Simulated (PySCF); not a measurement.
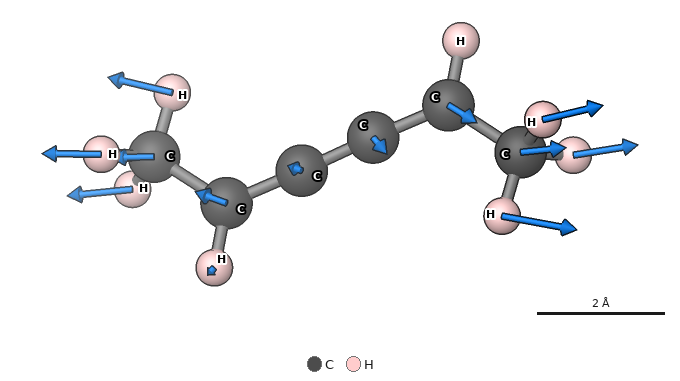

This is a relaxation of C₆H₈. The starting structure is drawn; blue arrows show the displacements, magnified 20 times. The two geometries are superimposed by the best rigid fit.

A ball-and-stick model, seen at a tilt.

The start comes from GFN2-xTB.

Level of theory: PBE0-D3(BJ)/def2-SVP geometry optimisation, gas phase in PySCF 2.14.0, density-fitted response routines. 

Which element moves most?

Answer. Hydrogen: up to 0.065 Å, against 0.039 Å for carbon.

Describe the change and its energy.

Answer. After 4 geometry steps the energy has fallen by 1.15 kcal/mol. The largest force component goes from 0.61 to 0.016 eV/Å. The atom that moves furthest after the best rigid fit is an H atom (0.065 Å). By element the largest moves are H 0.065 Å, C 0.039 Å. Near-neighbour distances that change, for instance: C–C 1.258 → 1.274 Å, C–H 1.084 → 1.098 Å, C–C 1.311 → 1.323 Å. The run took roughly 40 core-seconds on a shared host.
